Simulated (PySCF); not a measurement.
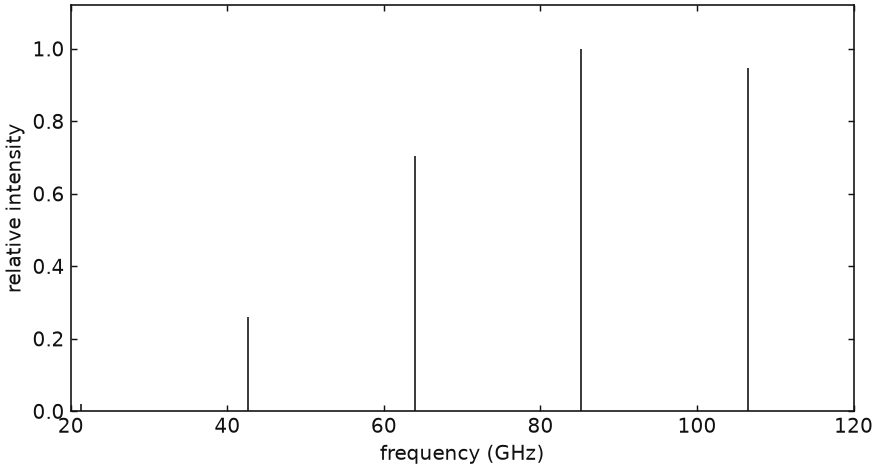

BPH₆ (borane phosphine), SMILES [BH3-][PH3+]. Simulated rotational absorption lines between 20 and 120 GHz at 6 K: rigid rotor with the equilibrium constants and dipole of one optimised conformer (PBE0-D3(BJ)/def2-SVP, PySCF), commonest isotopes; no centrifugal distortion, hyperfine structure, internal rotation or nuclear-spin weights; lines within 1 MHz of each other are summed.

What are the rotational constants, and what kind of rotor is it?

Answer. Rotational constants A, B, C = 56.30, 10.65, 10.65 GHz; Ray's κ = −1.00, a prolate symmetric top.

Which dipole components drive the lines?

Answer.
|μa|, |μb|, |μc| = 4.32, 0.00, 0.00 D; a-type lines carry 100 % of the intensity in this range.

Note: coarse grid, loose stop and no frequency check, small forces are noise and the end may be a saddle.

Timing: the PBE0-D3(BJ)/def2-SVP geometry optimisation behind this (8 atoms in its input) took 6.8 s on one thread of AMD EPYC 7R43, with a peak memory of 0.29 GiB. The host was shared, so the time is rough.
